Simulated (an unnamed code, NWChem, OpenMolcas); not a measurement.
Correcting a cheap level on carbon molecules

The atomisation enthalpy at 298 K in kJ/mol of 7 carbon molecules: x at B3LYP/6-31G* (spherical functions), y from tabulated heats of molecules and atoms (Active Thermochemical Tables, CRC Handbook of Chemistry and Physics). Shapes, held fixed at every level: PBE0-D4/def2-TZVP. Flexible molecules stand in one conformer, not always the lowest. Computed values hold a harmonic thermal term (PBE0-D4/def2-TZVP) and the atoms' spin-orbit lowering. Programs: unnamed code, NWChem 7.3.0, OpenMolcas 26.06. A level may come from different programs for different species; with the same settings they agree closely.

| molecule | x (kJ/mol) | y (kJ/mol) |
| --- | --- | --- |
| C3H7Cl (1-chloropropane) | 3907 | 3930 |
| C4H6 (cyclobutene) | 3995 | 4019 |
| C4H6 (1,2-butadiene) | 4005 | 4013 |
| C4H6 (2-butyne) | 4011 | ? |
| C3H7F (2-fluoropropane) | 4063 | 4049 |
| C4H8 (cyclobutane) | 4572 | 4584 |
| C4H9Cl (1-chlorobutane) | 5075 | 5105 |

Q: Fit y = c + s·x to the known rows and predict y for C4H6 (2-butyne).

A: 
1. Means of the 6 rows: x = 4269.50, y = 4283.3.
2. Σ(Δx)² = 1059696, Σ(Δx·Δy) = 1073340, so the slope is 1073340/1059696 = 1.0129.
3. Intercept: 4283.3 − (1.0129) × 4269.50 = -41.3. The largest residual of the fit is 25.
4. C4H6 (2-butyne): -41.3 + 1.0129 × 4011 = 4021 kJ/mol.

The tabulated heats give 4030 kJ/mol, so the prediction is off by -9 kJ/mol, within the largest residual. Uncorrected, B3LYP/6-31G* (spherical functions) misses C4H6 (2-butyne) by -19 kJ/mol, and the other rows by 18 on average. With references in doubt, neither the misses nor the line can be laid on the level alone. Left out in turn, the other rows are missed by 18 kJ/mol on average, no better than no correction. The heats of C3H7Cl (1-chloropropane), C4H9Cl (1-chlorobutane) come from older tables and can be uncertain by 10 kJ/mol or more. The tabulated value of C3H7F is in doubt (older tables, estimates, or at odds with other calculations) and kept here.

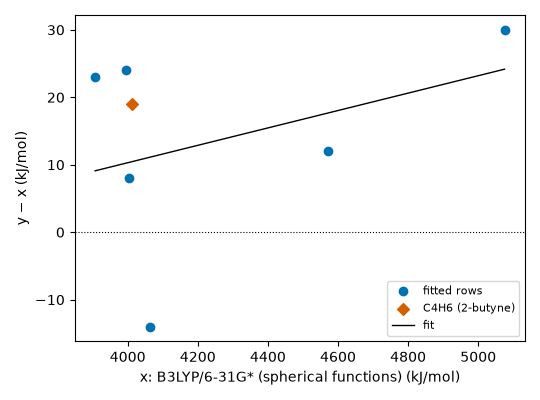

The correction y − x against x, with the fitted line and the withheld molecule.

Time and hardware: PBE0-D4/def2-TZVP vibrational analysis in the unnamed code (6 runs, 10 to 14 atoms), 40 s to 3.3 min each on 2 to 4 threads. Each time covers all that its run computed. Some hosts were shared, so the times are rough. The unnamed code was a development build.
